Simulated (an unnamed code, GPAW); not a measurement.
# Work function of B/W(110) at several levels

How far do functional and basis move the work function of B/W(110)?

Main program and level: GPAW 26.7.0 and the unnamed code; unnamed-code plane waves; slab in vacuum with a dipole correction, relaxation, in the first sound run; inputs show where later runs differ.

### 1. Set-up

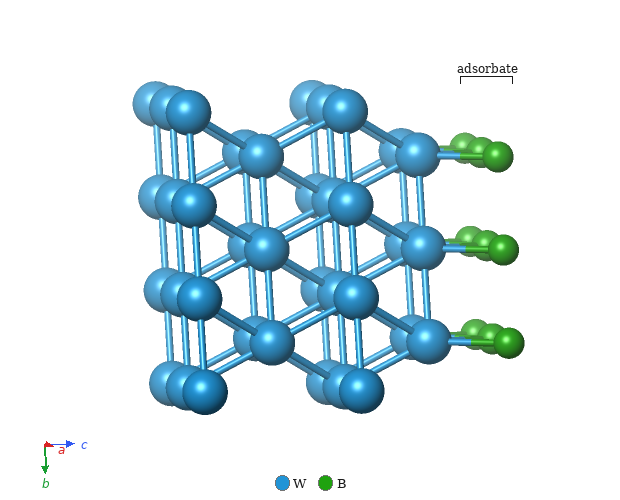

The starting structure, seen from the side, with the c axis across the page (tungsten blue, boron green). 2×3×1 cells are drawn. Some periodic images of atoms are drawn too.

The cell holds 5 atoms: 4 W and 1 B. Its edges and angles: a = 2.737 Å, b = 2.737 Å, c = 22.748 Å, α = 90.0°, β = 90.0°, γ = 70.5°. Vacuum lies along c.

### 2. Relaxation

Forces are removed first; all later runs use this geometry. The lowest 2 atoms are held at bulk positions and keep their forces.

File input.yaml:

```yaml
crystal:
  lattice:
    - [2.2344574285, -1.58, 0.0]
    - [2.2344574285, 1.58, 0.0]
    - [0.0, 0.0, 22.7477059179]
  atoms:
    - { symbol: W, position: [0.0, 0.0, 0.3077233381] }
    - { symbol: W, position: [0.5, 0.5, 0.4059511523] }
    - { symbol: W, position: [0.0, 0.0, 0.5041789664] }
    - { symbol: W, position: [0.5, 0.5, 0.6024067805] }
    - { symbol: B, position: [0.0, 0.5, 0.6922766619] }
kpoints:
  mp_grid: { grid: [12, 12, 1] }
hamiltonian:
  xc: pbe
scf:
  occupations: { method: fermi_dirac, width: 0.1 }
efield:
  axis: 3
  dipole_correction: true
  ramp_width: 0.05
relax:
  f_tol: 0.02
  max_steps: 60
  constraints: [{ sites: [0, 1] }]
output:
  write_potential: true
  write_density: true
  volumetric_format: npy
```

Launch:

```console
$ dft run input.yaml --threads 2 --pin off --max-ram 4096MiB --backend cpu --events-out ev --progress --plain --runs-dir out
```

Numbers of over 12 decimals in the logs are rounded to 6 here.

Log:

```text
Engine: dft, x86_64-unknown-linux-gnu
Pseudopotentials: kind: paw
Pseudopotential: W, paw, valence charge 14, recommended cutoff 420 eV (normal), W.paw
Pseudopotential: B, paw, valence charge 3, recommended cutoff 420 eV (normal), B.paw
Functional definition: PBE
  parameter kappa = 0.804
  parameter beta = 0.066725
  exchange = pbe_x(kappa = kappa, mu = beta*pi^2/3)
  correlation = pbe_c(beta = beta)
Crystal: 5 atoms, lattice volume = 160.619 Å³
Basis set: ecut = 420 eV, 3199 PW (Γ), exchange–correlation on 40×40×320 points (8 copies of the dense FFT grid, shifted against one another)
Bands: 36, of which v1, the nominal top of the filled ones, is band 30 counted from 1 (29 counted from 0)
Symmetry: 2 space group operations
Space group: P2 (ITA 3), of the structure as read, at distance tolerance 5.4e-5 Å
k-points: 74 of 144
Non-local potential: W, projectors of the file, l = 0: 3, l = 1: 2, l = 2: 2, l = 3: 1
Non-local potential: B, projectors of the file, l = 0: 2, l = 1: 2, l = 2: 1
PAW form: soft (Blöchl's): semilocal exchange-correlation on the pseudo side does not see the compensation charge
PAW one-centre angular grid: W, 590 points (default); XC on 64 Gauss nodes
PAW one-centre angular grid: B, 110 points (default); XC on 64 Gauss nodes
Initial density: superposition of atomic densities (neutral atoms: chi_scale 0, normalization atom), corrected by the library's trained network
Initial wavefunctions: pseudopotential atomic-orbital guess
Functional: x = pbe(κ = 0.804, μ = 0.219515), c = pbe(β = 0.066725)
SCF iter   1: F=—  HF=-41690.502939 eV  |F-HF|=—  |Δ(HF+E_count)|=         —  Δρ=8.83e-3  dr2=1.40e0  ethr=1.77e-3  p=-0.013 e·Å  D=-1.49e-2 V/Å  ΔV_dip=0.34 eV  dr2_dipole=9.70e-1  V_vac-E_F(+/−)=5.39/5.05 eV  ⟨swp⟩=7.9  Hψ=12882  notcnv=0
efield: sawtooth ramp at fractional position 0.9750 (placed from the atoms, in the widest stretch of the axis that holds none; the zero of the levels goes with the place), width 0.0500; the density the first Hamiltonian is built on has a dipole p = -0.013 e·Å; the dipole correction subtracts the counter field D = -1.49e-2 V/Å, which shifts the + side's vacuum level by +0.34 eV against the − side's; the planar-averaged density in the ramp window peaks in size at 4.4e-5 e/Å³
preconditioner: auto → LDOS  [metal: Δε(μ)=0.027 eV  Ē_g=4.856 eV  σ=0.100 eV  W_gap=0.07  n_scr=16 (ndim 8)  ℏωp=15.2 eV  f_vac=0.460  D(μ)=3.43/eV (n_scr^D=14)  β→1.0]
SCF iter   2: F=—  HF=-41690.453131 eV  |F-HF|=—  |Δ(HF+E_count)|=   4.98e-2  Δρ=3.81e-3  dr2=1.72e-1  ethr=1.77e-3  p=-0.029 e·Å  D=-3.31e-2 V/Å  ΔV_dip=0.75 eV  dr2_dipole=8.48e-3  V_vac-E_F(+/−)=5.64/4.89 eV  ⟨swp⟩=2.0  Hψ=3496  notcnv=0
SCF iter   3: F=—  HF=-41690.445366 eV  |F-HF|=—  |Δ(HF+E_count)|=   7.76e-3  Δρ=1.33e-3  dr2=1.84e-2  ethr=2.91e-4  p=-0.032 e·Å  D=-3.60e-2 V/Å  ΔV_dip=0.82 eV  dr2_dipole=5.23e-3  V_vac-E_F(+/−)=5.70/4.88 eV  ⟨swp⟩=2.1  Hψ=3657  notcnv=0
SCF iter   4: F=—  HF=-41690.444219 eV  |F-HF|=—  |Δ(HF+E_count)|=   1.15e-3  Δρ=3.74e-4  dr2=1.06e-3  ethr=3.11e-5  p=-0.033 e·Å  D=-3.72e-2 V/Å  ΔV_dip=0.85 eV  dr2_dipole=3.67e-4  V_vac-E_F(+/−)=5.73/4.89 eV  ⟨swp⟩=2.0  Hψ=3506  notcnv=0
SCF iter   5: F=—  HF=-41690.444067 eV  |F-HF|=—  |Δ(HF+E_count)|=   1.52e-4  Δρ=1.14e-4  dr2=1.95e-4  ethr=1.80e-6  p=-0.034 e·Å  D=-3.81e-2 V/Å  ΔV_dip=0.87 eV  dr2_dipole=6.87e-5  V_vac-E_F(+/−)=5.75/4.88 eV  ⟨swp⟩=2.4  Hψ=3964  notcnv=0
SCF iter   6: F=—  HF=-41690.444059 eV  |F-HF|=—  |Δ(HF+E_count)|=   7.73e-6  Δρ=3.35e-5  dr2=1.22e-5  ethr=3.31e-7  p=-0.034 e·Å  D=-3.86e-2 V/Å  ΔV_dip=0.88 eV  dr2_dipole=3.74e-6  V_vac-E_F(+/−)=5.76/4.88 eV  ⟨swp⟩=2.0  Hψ=3467  notcnv=0
SCF iter   7: F=-41690.444058 eV  HF=-41690.444059 eV  |F-HF|=4.10e-7  |Δ(HF+E_count)|=   5.83e-7  Δρ=1.44e-5  dr2=1.14e-6  ethr=1.69e-8  p=-0.035 e·Å  D=-3.89e-2 V/Å  ΔV_dip=0.88 eV  dr2_dipole=7.03e-10  V_vac-E_F(+/−)=5.77/4.88 eV  ⟨swp⟩=14.3  Hψ=25831  notcnv=0
SCF 1 converged in 7 iterations: F = -41690.444058 eV  dr2 = 1.14e-6
  greatest PAW one-centre occupation: 1.000 electrons in one spin orbital (limit 2), on the W atom at site 0 (counted from 0), in its partial waves of l = 0
relax step   1: F+E_penalty+E_count = -41690.44405820 eV  Δ(F+E_penalty+E_count) = +0.000e0 eV  max|allowed force component| = 1.756e0 eV/Å  Δτ_max = 0.0000 Å  (7 SCF iters, dr2 threshold 1.00e-5 eV, accepted)
Initial density: handed on by an earlier stage of this run
Initial wavefunctions: those handed on with the density
SCF iter   1: F=—  HF=-41690.899165 eV  |F-HF|=—  |Δ(HF+E_count)|=         —  Δρ=1.46e-2  dr2=2.20e0  ethr=3.10e-3  p=-0.035 e·Å  D=-3.89e-2 V/Å  ΔV_dip=0.88 eV  dr2_dipole=5.60e-1  V_vac-E_F(+/−)=5.82/4.93 eV  ⟨swp⟩=6.0  Hψ=8292  notcnv=0
efield: sawtooth ramp at fractional position 0.9750 (handed on by an earlier solve), width 0.0500; the density the first Hamiltonian is built on has a dipole p = -0.035 e·Å; the dipole correction subtracts the counter field D = -3.89e-2 V/Å, which shifts the + side's vacuum level by +0.88 eV against the − side's; the planar-averaged density in the ramp window peaks in size at 4.5e-6 e/Å³
preconditioner: auto → LDOS  [metal: Δε(μ)=0.016 eV  Ē_g=4.914 eV  σ=0.100 eV  W_gap=0.04  n_scr=16 (ndim 8)  ℏωp=15.2 eV  f_vac=0.468  D(μ)=3.89/eV (n_scr^D=14)  β→1.0]
SCF iter   2: F=—  HF=-41690.816150 eV  |F-HF|=—  |Δ(HF+E_count)|=   8.30e-2  Δρ=9.24e-3  dr2=5.72e-1  ethr=3.10e-3  p=-0.021 e·Å  D=-2.35e-2 V/Å  ΔV_dip=0.54 eV  dr2_dipole=1.06e-1  V_vac-E_F(+/−)=5.40/4.87 eV  ⟨swp⟩=2.1  Hψ=4666  notcnv=0
SCF iter   3: F=—  HF=-41690.759620 eV  |F-HF|=—  |Δ(HF+E_count)|=   5.65e-2  Δρ=2.47e-3  dr2=5.01e-2  ethr=9.70e-4  p=-0.020 e·Å  D=-2.27e-2 V/Å  ΔV_dip=0.52 eV  dr2_dipole=9.62e-3  V_vac-E_F(+/−)=5.43/4.91 eV  ⟨swp⟩=2.4  Hψ=4623  notcnv=0
SCF iter   4: F=—  HF=-41690.751797 eV  |F-HF|=—  |Δ(HF+E_count)|=   7.82e-3  Δρ=7.50e-4  dr2=5.32e-3  ethr=8.49e-5  p=-0.016 e·Å  D=-1.82e-2 V/Å  ΔV_dip=0.41 eV  dr2_dipole=6.96e-4  V_vac-E_F(+/−)=5.32/4.91 eV  ⟨swp⟩=3.2  Hψ=4903  notcnv=0
SCF iter   5: F=—  HF=-41690.751548 eV  |F-HF|=—  |Δ(HF+E_count)|=   2.50e-4  Δρ=3.77e-4  dr2=8.90e-4  ethr=9.02e-6  p=-0.013 e·Å  D=-1.45e-2 V/Å  ΔV_dip=0.33 eV  dr2_dipole=1.30e-4  V_vac-E_F(+/−)=5.23/4.90 eV  ⟨swp⟩=2.2  Hψ=3860  notcnv=0
SCF iter   6: F=—  HF=-41690.751488 eV  |F-HF|=—  |Δ(HF+E_count)|=   5.92e-5  Δρ=2.19e-4  dr2=3.52e-4  ethr=1.51e-6  p=-0.011 e·Å  D=-1.21e-2 V/Å  ΔV_dip=0.28 eV  dr2_dipole=5.69e-5  V_vac-E_F(+/−)=5.18/4.90 eV  ⟨swp⟩=2.3  Hψ=4313  notcnv=0
[...]
SCF iter   6: F=—  HF=-41690.751214 eV  |F-HF|=—  |Δ(HF+E_count)|=   7.04e-6  Δρ=6.50e-5  dr2=1.66e-5  ethr=2.33e-7  p=-0.006 e·Å  D=-6.95e-3 V/Å  ΔV_dip=0.16 eV  dr2_dipole=3.29e-6  V_vac-E_F(+/−)=5.07/4.91 eV  ⟨swp⟩=2.5  Hψ=4345  notcnv=0
SCF iter   7: F=—  HF=-41690.751215 eV  |F-HF|=—  |Δ(HF+E_count)|=   1.27e-6  Δρ=3.52e-5  dr2=9.14e-6  ethr=1.42e-8  p=-0.006 e·Å  D=-7.22e-3 V/Å  ΔV_dip=0.16 eV  dr2_dipole=2.19e-6  V_vac-E_F(+/−)=5.08/4.91 eV  ⟨swp⟩=14.0  Hψ=25891  notcnv=0
SCF iter   8: F=-41690.751214 eV  HF=-41690.751215 eV  |F-HF|=3.10e-7  |Δ(HF+E_count)|=   6.83e-7  Δρ=1.16e-5  dr2=4.93e-7  ethr=1.42e-8  p=-0.006 e·Å  D=-7.29e-3 V/Å  ΔV_dip=0.17 eV  dr2_dipole=4.21e-8  V_vac-E_F(+/−)=5.08/4.91 eV  ⟨swp⟩=13.0  Hψ=23986  notcnv=0
SCF 3 converged in 8 iterations: F = -41690.751214 eV  dr2 = 4.93e-7
relax step   3: F+E_penalty+E_count = -41690.75121432 eV  Δ(F+E_penalty+E_count) = +1.785e-4 eV  max|allowed force component| = 3.052e-1 eV/Å  Δτ_max = 0.1986 Å  (8 SCF iters, dr2 threshold 8.35e-6 eV, rejected (line search))
[...]
relax step   4: F+E_penalty+E_count = -41690.75146771 eV  Δ(F+E_penalty+E_count) = -7.492e-5 eV  max|allowed force component| = 3.702e-1 eV/Å  Δτ_max = 0.0000 Å  (9 SCF iters, accepted)
[...]
relax step   5: F+E_penalty+E_count = -41690.75257651 eV  Δ(F+E_penalty+E_count) = -1.109e-3 eV  max|allowed force component| = 3.009e-1 eV/Å  Δτ_max = 0.1949 Å  (8 SCF iters, dr2 threshold 8.56e-6 eV, accepted)
[...]
relax step   6: F+E_penalty+E_count = -41690.77117912 eV  Δ(F+E_penalty+E_count) = -1.860e-2 eV  max|allowed force component| = 2.188e-2 eV/Å  Δτ_max = 0.0914 Å  (5 SCF iters, dr2 threshold 5.98e-5 eV, accepted)
[...]
relax step   7: F+E_penalty+E_count = -41690.77121354 eV  Δ(F+E_penalty+E_count) = -3.441e-5 eV  max|allowed force component| = 2.126e-2 eV/Å  Δτ_max = 0.0000 Å  (5 SCF iters, accepted)
SCF iter   1: F=—  HF=-41690.771849 eV  |F-HF|=—  |Δ(HF+E_count)|=         —  Δρ=1.02e-3  dr2=8.67e-3  ethr=1.72e-4  p=-0.009 e·Å  D=-9.96e-3 V/Å  ΔV_dip=0.23 eV  dr2_dipole=2.29e-3  V_vac-E_F(+/−)=5.13/4.91 eV  ⟨swp⟩=2.1  Hψ=5012  notcnv=0
efield: sawtooth ramp at fractional position 0.9750 (handed on by an earlier solve), width 0.0500; the density the first Hamiltonian is built on has a dipole p = -0.009 e·Å; the dipole correction subtracts the counter field D = -9.96e-3 V/Å, which shifts the + side's vacuum level by +0.23 eV against the − side's; the planar-averaged density in the ramp window peaks in size at 4.5e-6 e/Å³
preconditioner: auto → LDOS  [metal: Δε(μ)=0.028 eV  Ē_g=4.942 eV  σ=0.100 eV  W_gap=0.07  n_scr=16 (ndim 8)  ℏωp=15.2 eV  f_vac=0.474  D(μ)=3.77/eV (n_scr^D=14)  β→1.0]
SCF iter   2: F=—  HF=-41690.771410 eV  |F-HF|=—  |Δ(HF+E_count)|=   4.39e-4  Δρ=3.05e-4  dr2=5.40e-4  ethr=1.47e-5  p=-0.009 e·Å  D=-1.07e-2 V/Å  ΔV_dip=0.24 eV  dr2_dipole=9.56e-5  V_vac-E_F(+/−)=5.15/4.91 eV  ⟨swp⟩=1.8  Hψ=3680  notcnv=0
SCF iter   3: F=—  HF=-41690.771395 eV  |F-HF|=—  |Δ(HF+E_count)|=   1.51e-5  Δρ=2.41e-4  dr2=2.56e-4  ethr=9.15e-7  p=-0.009 e·Å  D=-1.06e-2 V/Å  ΔV_dip=0.24 eV  dr2_dipole=4.29e-6  V_vac-E_F(+/−)=5.15/4.91 eV  ⟨swp⟩=2.9  Hψ=5224  notcnv=0
SCF iter   4: F=—  HF=-41690.771341 eV  |F-HF|=—  |Δ(HF+E_count)|=   5.39e-5  Δρ=5.31e-5  dr2=2.51e-5  ethr=4.33e-7  p=-0.010 e·Å  D=-1.07e-2 V/Å  ΔV_dip=0.24 eV  dr2_dipole=7.12e-6  V_vac-E_F(+/−)=5.15/4.91 eV  ⟨swp⟩=2.7  Hψ=4736  notcnv=0
SCF iter   5: F=—  HF=-41690.771315 eV  |F-HF|=—  |Δ(HF+E_count)|=   2.57e-5  Δρ=1.53e-5  dr2=2.47e-6  ethr=4.26e-8  p=-0.010 e·Å  D=-1.07e-2 V/Å  ΔV_dip=0.24 eV  dr2_dipole=1.41e-6  V_vac-E_F(+/−)=5.15/4.91 eV  ⟨swp⟩=2.1  Hψ=3594  notcnv=0
SCF iter   6: F=—  HF=-41690.771315 eV  |F-HF|=—  |Δ(HF+E_count)|=   1.84e-7  Δρ=5.31e-6  dr2=1.56e-7  ethr=4.19e-9  p=-0.010 e·Å  D=-1.08e-2 V/Å  ΔV_dip=0.24 eV  dr2_dipole=9.08e-8  V_vac-E_F(+/−)=5.15/4.91 eV  ⟨swp⟩=2.0  Hψ=3611  notcnv=0
SCF iter   7: F=-41690.771315 eV  HF=-41690.771315 eV  |F-HF|=1.41e-8  |Δ(HF+E_count)|=   3.53e-8  Δρ=1.51e-6  dr2=1.58e-8  ethr=1.69e-10  p=-0.010 e·Å  D=-1.08e-2 V/Å  ΔV_dip=0.25 eV  dr2_dipole=6.39e-9  V_vac-E_F(+/−)=5.15/4.91 eV  ⟨swp⟩=11.9  Hψ=21892  notcnv=0
SCF 8 converged in 7 iterations: F = -41690.771315 eV  dr2 = 1.58e-8
relax step   8: F+E_penalty+E_count = -41690.77131526 eV  Δ(F+E_penalty+E_count) = -1.017e-4 eV  max|allowed force component| = 1.320e-2 eV/Å  Δτ_max = 0.0171 Å  (7 SCF iters, accepted)
NSCF: frozen V_eff on 74 k-points
the band table was solved once a step of the walk had ended and its energy, with any forces and stress, was formed, with the checks that follow a solve (13741 applications of the Hamiltonian). They found nothing against the state; the energy, forces and stress were not computed again (output.eigenvalues in the input reference)
WARN: The output density's exchange-correlation potential varies sharply where the density is thin. Do not read a vacuum level from v_tot or v_xc, or from such a field of the output density. On a cell that repeats whose density bears no net charge and no dipole along the vacuum's axis use v_es (v_loc + v_h of the components); under efield.dipole_correction with no amplitude use v_es + v_field, which holds any externa [...]
SCF converged after 7 iterations
Free energy (F): -41690.771315 eV
Harris-Foulkes:  -41690.771315 eV  (|F-HF|=1.41e-8)
Internal energy: -41690.648523 eV  (E = F + TS)
E sigma→0 (E₀):  -41690.709919 eV
Entropy (-TS):   -0.122792 eV (-24.558 meV/atom)
Fermi energy:    6.653550 eV
Dipole field:    D = -0.010898 V/Å  (p = -0.009674 e·Å, saw-weighted, corrected)
Work function:   Φ+ = 5.1533 eV   Φ− = 4.9054 eV
Levels:          The Fermi level and band energies are counted from a zero that moves with the ramp; work functions are not
--- Per-component energies (eV) ---
  E_band       = -1207.161086
  E_kinetic    = 1835.546936
  E_local      = -60274.861707  (includes V_loc(G=0)·N_el)
  E_nonlocal   = 17.257872
  E_hartree    = 29351.758969
  E_xc         = -1094.193076
  E_vxc        = -985.757269  (∫ρ·V_xc dr)
  E_paw        = -34328.414022  (= ΣΔE_a)
  E_vpaw       = -502.410222  (= ΣTr[D̂ρ^β])
  E_aug_tail   = -0.000236  (compensation charges beyond the density's cutoff)
  E_efield     = 0.000053  (sawtooth field / dipole correction)
  E_vefield    = -0.476790  (∫n·V_field dr)
  E_ewald      = 22802.256688
  E_smearing   = -0.122792  (= −TS)
  E_closure    = 0.000000  (closes the sum)
  Σ components = -41690.771315   (vs F -41690.771315, Δ=0.00e0)
--- Forces (eV/Å), atoms counted from 1 ---
  atom   1  W      0.00000000     0.00000000     0.36287553
  atom   2  W      0.00000000     0.00000000    -0.34286187
  atom   3  W      0.00000000     0.00000000     0.00473884
  atom   4  W      0.00000000     0.00000000    -0.01149181
  atom   5  B      0.00000000     0.00000000    -0.01320178
  max |Σ_I F_I| component: 5.89e-5 eV/Å
--- Band table (eV; the first three rows and the last of 74) ---
  k-point 0: bands = [... 26 lower, 5.2707, 5.4713, 6.0097, 6.3415, 7.0353, 7.1769, 8.0686, 8.2851, ... 2 higher]
  k-point 1: bands = [... 26 lower, 5.1513, 5.5100, 5.9802, 6.3709, 6.6900, 7.3061, 7.8672, 8.1645, ... 2 higher]
  k-point 2: bands = [... 26 lower, 4.9233, 5.4824, 5.6722, 6.4254, 6.7151, 7.4065, 7.8253, 8.0840, ... 2 higher]
  k-point 73: bands = [... 26 lower, 5.5345, 6.9240, 7.3761, 7.6457, 7.7971, 8.3661, 8.4573, 9.9998, ... 2 higher]
--- Relaxed structure (8 steps of the walk, 7 accepted, 0 SCFs on fresh bases) ---
  F+E_penalty+E_count = -41690.77131526 eV   max|allowed force component| = 1.320e-2 eV/Å
  atoms:
    - { symbol: W, position: [0.0, 0.0, 0.307723] }
    - { symbol: W, position: [0.500000, 0.500000, 0.405951] }
    - { symbol: W, position: [0.0, 0.0, 0.505577] }
    - { symbol: W, position: [0.500000, 0.500000, 0.604794] }
    - { symbol: B, position: [0.0, 0.500000, 0.679913] }
```

Run time: 2.6 min. Hardware: 2 threads of Intel Xeon Platinum 8375C at 2.90GHz (Ice Lake), shared host; peak memory 0.63 GiB; 5.1 min of CPU time.

The steps of the relaxation:

```
step  energy less that of the first step (eV)  largest force component (eV/Å)
   1                                   0.0000                          1.7565
   2                                  -0.3073                          0.3655
   3                                  -0.3072                          0.3052
   4                                  -0.3074                          0.3702
   5                                  -0.3085                          0.3009
   6                                  -0.3271                          0.0219
   7                                  -0.3272                          0.0213
   8                                  -0.3273                          0.0132
```

Relaxation step 3 was tried and not accepted.

Forces are held to the 2 operations that the run works with; a distortion that breaks them can't arise in this run.

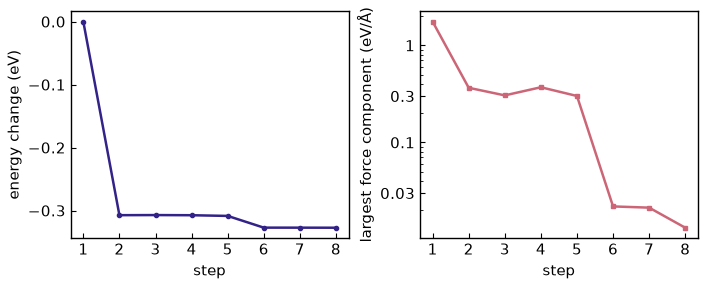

Energy and largest force along the relaxation.

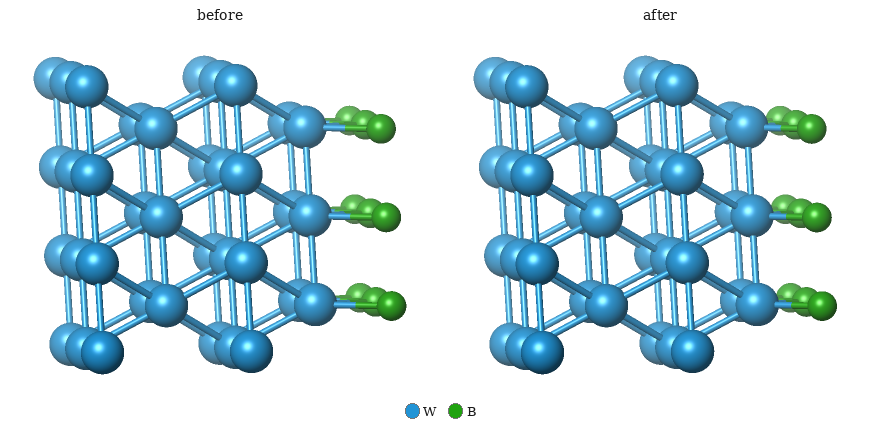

The structure before and after the relaxation, drawn at the same scale.

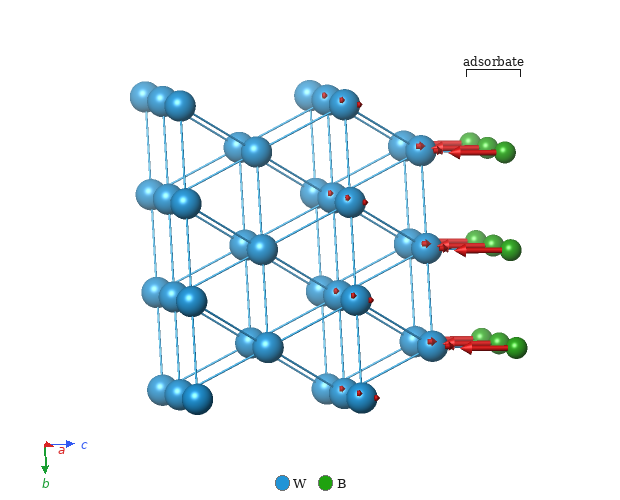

Displacements in the relaxation, exaggerated; the longest in the cell stands for 0.28 Å. 2×3×1 cells are drawn. Some periodic images of atoms are drawn too.

The atoms that moved most (Å):

```
atom     dx     dy      dz  length
  B5  0.000  0.000  -0.281   0.281
  W4  0.000  0.000   0.054   0.054
  W3  0.000  0.000   0.032   0.032
```

The relaxed structure:

```xyz
5
Lattice="2.2345 -1.5800 0.0000 2.2345 1.5800 0.0000 0.0000 0.0000 22.7477" Properties=species:S:1:pos:R:3
W     0.0000    0.0000    7.0000
W     2.2345    0.0000    9.2345
W     0.0000    0.0000   11.5007
W     2.2345    0.0000   13.7577
B     1.1172    0.7900   15.4665
```

Numbers from this step:

```
free energy             : -41690.7713 eV
smearing term TS        : 0.1228 eV
symmetry operations     : 2
upper work function     : 5.153 eV
lower work function     : 4.905 eV
dipole along the normal : -0.009674 e·Å
dipole field            : -0.01090 V/Å
vacuum level above      : 11.81 eV
vacuum level below      : 11.56 eV
```

(Part 1 of 3 ends here.)

[Logs are printed without paths, hosts, clocks, repeated set-up lines and the standing remarks that a program may print on its own settings, such as how far it seeks lower states.]

[Hosts, paths, dates, database ids (printed as entryN), source tags and the programs' standing remarks are cut or masked in the printed files.]
